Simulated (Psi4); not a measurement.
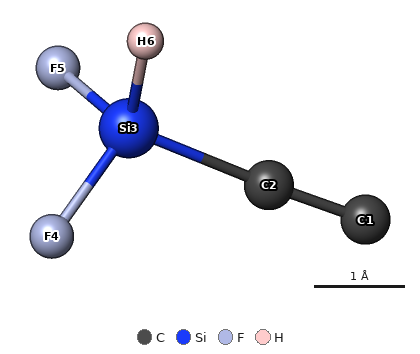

Fig. 1: The structure (ball-and-stick view, seen at a tilt; atoms are numbered from 1 in the order of the input).

**Single-point calculation of C2HF2Si**

The run: single-point calculation of C2HF2Si, multiplicity 2. Method and program: HF/def2-SVPD, UHF (Psi4 1.11).

The geometry comes from this level: PBE0-D4/def2-TZVP.

The input (c2hf2si.in)
```
memory 1.6 GB

molecule {
  0 2
  C      0.858400    -2.085100     1.052200
  C      0.445300    -1.082600     0.512900
  Si    -0.183000     0.459200    -0.201300
  F     -1.479900     0.138200    -1.044000
  F      0.904100     1.043400    -1.187100
  H     -0.502800     1.463000     0.821300
  symmetry c1
}

set basis def2-SVPD
set reference uhf
set scf_type df
set guess sap

energy("scf")
print_variables()
```

Run on 1 thread of Intel Xeon (Granite Rapids), 192 GiB of memory available, shared host.

Launched with:
```bash
psi4 -i c2hf2si.in -o c2hf2si.out -n 1
```

Log
```
Psi4 1.11 release

   => Loading Basis Set <=

    Name: DEF2-SVPD
    Role: ORBITAL
    Keyword: BASIS

         ---------------------------------------------------------
                                   SCF
                              UHF Reference
                        1 Threads,   1525 MiB Core
         ---------------------------------------------------------

  ==> Geometry <==

    Molecular point group: c1
    Full point group: C1

    Geometry (in Angstrom), charge = 0, multiplicity = 2:

       Center              X                  Y                   Z               Mass
    ------------   -----------------  -----------------  -----------------  -----------------
         C            0.868527244955    -2.071444110116     1.364462908736    12.000000000000
         C            0.455427244955    -1.068944110116     0.825162908736    12.000000000000
         SI          -0.172872755045     0.472855889884     0.110962908736    27.976926534650
         F           -1.469772755045     0.151855889884    -0.731737091264    18.998403162730
         F            0.914227244955     1.057055889884    -0.874837091264    18.998403162730
         H           -0.492672755045     1.476655889884     1.133562908736     1.007825032230

  Running in c1 symmetry.

  Rotational constants: A =      0.23210  B =      0.10552  C =      0.07987 [cm^-1]
  Rotational constants: A =   6958.29287  B =   3163.34224  C =   2394.43461 [MHz]
  Nuclear repulsion =  202.612225752604843

  Charge       = 0
  Multiplicity = 2
  Electrons    = 45
  Nalpha       = 23
  Nbeta        = 22

  ==> Algorithm <==

  SCF Algorithm Type is DF.
  DIIS enabled.
  MOM disabled.
  Fractional occupation disabled.
  Guess Type is SAP.
  Energy threshold   = 1.00e-06
  Density threshold  = 1.00e-06
  Integral threshold = 1.00e-12

  ==> Primary Basis <==

  Basis Set: DEF2-SVPD
    Blend: DEF2-SVPD
    Number of shells: 48
    Number of basis functions: 118
    Number of Cartesian functions: 128
    Spherical Harmonics?: true
    Max angular momentum: 2

   => Loading Basis Set <=

    Name: (DEF2-SVPD AUX)
    Role: JKFIT
    Keyword: DF_BASIS_SCF

  ==> Integral Setup <==

  DFHelper Memory: AOs need 0.051 GiB; user supplied 1.118 GiB.
  SCF_SUBTYPE=INCORE selected. In-core MEM_DF algorithm will be used.
  Using in-core AOs.

  ==> MemDFJK: Density-Fitted J/K Matrices <==

    J tasked:                   Yes
    K tasked:                   Yes
    wK tasked:                   No
    Memory [MiB]:              1144
    Algorithm:                 Core
    Schwarz Cutoff:           1E-12
    Mask sparsity (%):       0.6751
    Fitting Condition:        1E-10

   => Auxiliary Basis Set <=

  Basis Set: (DEF2-SVPD AUX)
    Blend: DEF2-UNIVERSAL-JKFIT
    Number of shells: 144
    Number of basis functions: 450
    Number of Cartesian functions: 539
    Spherical Harmonics?: true
    Max angular momentum: 4

  Minimum eigenvalue in the overlap matrix is 1.2767554750E-04.
  Reciprocal condition number of the overlap matrix is 1.6658118748E-05.
    Using symmetric orthogonalization.

  ==> Pre-Iterations <==

  ==> SAP guess <==

   => Molecular Quadrature <=

    Radial Scheme          =       TREUTLER
    Pruning Scheme         =           NONE
    Nuclear Scheme         =       TREUTLER

    Blocking Scheme        =         OCTREE
    BS radius alpha        =              1
    Pruning alpha          =              1
    Radial Points          =             75
    Spherical Points       =            302
    Total Points           =         131057
    Total Blocks           =           1051
    Max Points             =            255
    Max Functions          =            116
    Weights Tolerance      =       1.00E-15

   -------------------------------------------------------
    Irrep   Nso     Nmo     Nalpha   Nbeta   Ndocc  Nsocc
   -------------------------------------------------------
     A        118     118      23      22      22       1
   -------------------------------------------------------
    Total     118     118      23      22      22       1
   -------------------------------------------------------

  ==> Iterations <==

                           Total Energy        Delta E     RMS |[F,P]|

   @DF-UHF iter   1:  -562.92439355940962   -5.62924e+02   1.11043e-02 ADIIS/DIIS
   @DF-UHF iter   2:  -563.30791462516640   -3.83521e-01   8.09125e-03 ADIIS/DIIS
   @DF-UHF iter   3:  -563.78946343737243   -4.81549e-01   1.51708e-03 ADIIS/DIIS
   @DF-UHF iter   4:  -563.80960070369804   -2.01373e-02   3.78360e-04 ADIIS/DIIS
   @DF-UHF iter   5:  -563.81196186151419   -2.36116e-03   2.08576e-04 ADIIS/DIIS
   @DF-UHF iter   6:  -563.81333496419188   -1.37310e-03   1.85742e-04 ADIIS/DIIS
   @DF-UHF iter   7:  -563.81466588859985   -1.33092e-03   1.73766e-04 ADIIS/DIIS
   @DF-UHF iter   8:  -563.81917480218385   -4.50891e-03   1.12813e-04 ADIIS/DIIS
   @DF-UHF iter   9:  -563.82075604703732   -1.58124e-03   5.28545e-05 DIIS
   @DF-UHF iter  10:  -563.82074602786770    1.00192e-05   4.26567e-05 DIIS
   @DF-UHF iter  11:  -563.82095034125541   -2.04313e-04   8.06024e-06 DIIS
   @DF-UHF iter  12:  -563.82095651922577   -6.17797e-06   1.73358e-06 DIIS
   @DF-UHF iter  13:  -563.82095668424597   -1.65020e-07   7.83558e-07 DIIS
  Energy and wave function converged.

  ==> Post-Iterations <==

   @Spin Contamination Metric:   4.362648260E-01
   @S^2 Expected:                7.500000000E-01
   @S^2 Observed:                1.186264826E+00
   @S   Expected:                5.000000000E-01
   @S   Observed:                5.000000000E-01

    Orbital Energies [Eh]
    ---------------------

    Alpha Occupied:

       1A    -68.881859     2A    -26.311845     3A    -26.311815
       4A    -11.330835     5A    -11.245919     6A     -6.236065
       7A     -4.349141     8A     -4.348357     9A     -4.346635
      10A     -1.603529    11A     -1.582848    12A     -1.070133
      13A     -0.830101    14A     -0.737951    15A     -0.733706
      16A     -0.716638    17A     -0.681177    18A     -0.671573
      19A     -0.663580    20A     -0.618594    21A     -0.534374
      22A     -0.478426    23A     -0.477263

    Alpha Virtual:

      24A      0.082545    25A      0.090605    26A      0.101257
      27A      0.138741    28A      0.161608    29A      0.167559
      30A      0.181884    31A      0.187808    32A      0.211885
      33A      0.218262    34A      0.235015    35A      0.236845
      36A      0.277933    37A      0.289524    38A      0.299264
      39A      0.303422    40A      0.305934    41A      0.317257
      42A      0.343622    43A      0.357182    44A      0.381726
      45A      0.383635    46A      0.396525    47A      0.417734
      48A      0.429211    49A      0.431328    50A      0.448409
      51A      0.455973    52A      0.469561    53A      0.497398
      54A      0.546257    55A      0.578739    56A      0.580773
      57A      0.585912    58A      0.616579    59A      0.643470
      60A      0.677704    61A      0.733268    62A      0.763285
      63A      0.795335    64A      0.798798    65A      0.799135
      66A      0.821521    67A      0.833834    68A      0.847272
      69A      0.865448    70A      0.879101    71A      0.951252
      72A      0.969075    73A      0.993336    74A      1.001294
      75A      1.035580    76A      1.100050    77A      1.101458
      78A      1.110063    79A      1.150875    80A      1.173961
      81A      1.201728    82A      1.209674    83A      1.223863
      84A      1.309620    85A      1.335100    86A      1.427915
      87A      1.489758    88A      1.704008    89A      1.776272
      90A      1.818208    91A      1.934322    92A      1.938128
      93A      1.948522    94A      1.964989    95A      2.012407
      96A      2.069182    97A      2.069628    98A      2.097292
      99A      2.112447   100A      2.309298   101A      2.313366
     102A      2.375229   103A      2.505954   104A      2.519195
     105A      2.693537   106A      2.856570   107A      2.867310
     108A      3.454150   109A      3.706553   110A      3.721446
     111A      3.723851   112A      3.726999   113A      3.753397
     114A      3.758725   115A      3.774606   116A      3.775671
     117A      3.947600   118A      4.059666

    Beta Occupied:

       1A    -68.881270     2A    -26.312136     3A    -26.312105
       4A    -11.272112     5A    -11.263629     6A     -6.235140
       7A     -4.348972     8A     -4.347351     9A     -4.345459
      10A     -1.604347    11A     -1.583698    12A     -1.031060
      13A     -0.825658    14A     -0.739539    15A     -0.731987
      16A     -0.717838    17A     -0.682246    18A     -0.664736
      19A     -0.657938    20A     -0.547792    21A     -0.452341
      22A     -0.448778

    Beta Virtual:

      23A      0.003030    24A      0.092422    25A      0.118756
      26A      0.124451    27A      0.155994    28A      0.167653
      29A      0.185933    30A      0.187140    31A      0.196103
      32A      0.208733    33A      0.226933    34A      0.237183
      35A      0.246890    36A      0.279122    37A      0.288498
      38A      0.299865    39A      0.307459    40A      0.313711
      41A      0.321870    42A      0.346924    43A      0.360683
      44A      0.378940    45A      0.383524    46A      0.399978
      47A      0.428336    48A      0.431803    49A      0.442845
      50A      0.454218    51A      0.456178    52A      0.473890
      53A      0.506905    54A      0.540201    55A      0.572791
      56A      0.584801    57A      0.596331    58A      0.616500
      59A      0.646964    60A      0.699553    61A      0.731016
      62A      0.762760    63A      0.790659    64A      0.801114
      65A      0.812158    66A      0.834735    67A      0.841079
      68A      0.863985    69A      0.880185    70A      0.928234
      71A      0.967832    72A      0.972090    73A      1.005038
      74A      1.007533    75A      1.044151    76A      1.105587
      77A      1.110571    78A      1.121203    79A      1.148474
      80A      1.175322    81A      1.206964    82A      1.209525
      83A      1.226957    84A      1.305179    85A      1.335158
      86A      1.433737    87A      1.515347    88A      1.713360
      89A      1.777176    90A      1.829091    91A      1.945261
      92A      1.963899    93A      1.985315    94A      1.990593
      95A      2.036573    96A      2.071889    97A      2.072086
      98A      2.099804    99A      2.129595   100A      2.310978
     101A      2.314738   102A      2.375431   103A      2.506492
     104A      2.519180   105A      2.746829   106A      2.891487
     107A      2.902752   108A      3.484308   109A      3.706102
     110A      3.721201   111A      3.723605   112A      3.726716
     113A      3.753083   114A      3.758481   115A      3.774137
     116A      3.775166   117A      3.947568   118A      4.059201

    Final Occupation by Irrep:
              A
    DOCC [    22 ]
    SOCC [     1 ]
    NA   [    23 ]
    NB   [    22 ]

  @DF-UHF Final Energy:  -563.82095668424597

   => Energetics <=

    Nuclear Repulsion Energy =            202.6122257526048429
    One-Electron Energy =               -1184.0979815055502513
    Two-Electron Energy =                 417.6647990686993808
    Total Energy =                       -563.8209566842459708

  UHF NO Occupations:
  HONO-2 :   21  A 1.8862726
  HONO-1 :   22  A 1.8857556
  HONO-0 :   23  A 1.0000000
  LUNO+0 :   24  A 0.1142444
  LUNO+1 :   25  A 0.1137274
  LUNO+2 :   26  A 0.0025801
  LUNO+3 :   27  A 0.0005510

Computation Completed

Properties will be evaluated at   0.000000,   0.000000,   0.000000 [a0]

Properties computed using the SCF density matrix

 Multipole Moments:

 ------------------------------------------------------------------------------------
     Multipole            Electronic (a.u.)      Nuclear  (a.u.)        Total (a.u.)
 ------------------------------------------------------------------------------------

 L = 1.  Multiply by 2.5417464519 to convert [e a0] to [Debye]
 Dipole X            :          0.0368092            0.0584417            0.0952509
 Dipole Y            :         -0.3934033            0.2541966           -0.1392067
 Dipole Z            :         -1.8775967            2.5806684            0.7030717
 Magnitude           :                                                    0.7230222

 ------------------------------------------------------------------------------------

	total time  =          2 seconds =       0.03 minutes

  Variable Map:
  ----------------------------------------------------------------------------
  "CURRENT ENERGY"           =>    -563.820956684246
  "CURRENT REFERENCE ENERGY" =>    -563.820956684246
  "DD SOLVATION ENERGY"      =>       0.000000000000
  "HF KINETIC ENERGY"        =>     562.958254069365
  "HF POTENTIAL ENERGY"      =>   -1126.779210753611
  "HF TOTAL ENERGY"          =>    -563.820956684246
  "HF VIRIAL RATIO"          =>       2.001532445095
  "NUCLEAR REPULSION ENERGY" =>     202.612225752605
  "ONE-ELECTRON ENERGY"      =>   -1184.097981505550
  "PCM POLARIZATION ENERGY"  =>       0.000000000000
  "PE ENERGY"                =>       0.000000000000
  "SCF ITERATION ENERGY"     =>    -563.820956684246
  "SCF ITERATIONS"           =>      13.000000000000
  "SCF TOTAL ENERGY"         =>    -563.820956684246
  "TWO-ELECTRON ENERGY"      =>     417.664799068699
  "XC GRID RADIAL POINTS"    =>      75.000000000000
  "XC GRID SPHERICAL POINTS" =>     302.000000000000
  "XC GRID TOTAL POINTS"     =>  131057.000000000000

  Array Variable Map:
  ----------------------------------------------------------------------------
  "CURRENT DIPOLE"           =>       0.095250939509 ... 0.703071709367 1 by 3
  "SCF DIPOLE"               =>       0.095250939509 ... 0.703071709367 1 by 3
  "SCF TOTAL ENERGIES"       =>    -562.924393559410 ... -563.820956684246 1 by 13

    Psi4 run time: 0:00:01.59
```

Summary

| quantity | value |
| --- | --- |
| outcome | converged |
| total energy | −563.820957 hartree |
| basis functions | 118 |
| ⟨S²⟩ | 1.186 |
| dipole moment | 1.84 D |
| wall time | 2.4 s |
| peak memory | 0.24 GiB |

Notes

The record of the run, not the program, notes: spin contaminated. ⟨S²⟩ is 1.19 against 0.75 for a pure state: the solution is spin-contaminated.
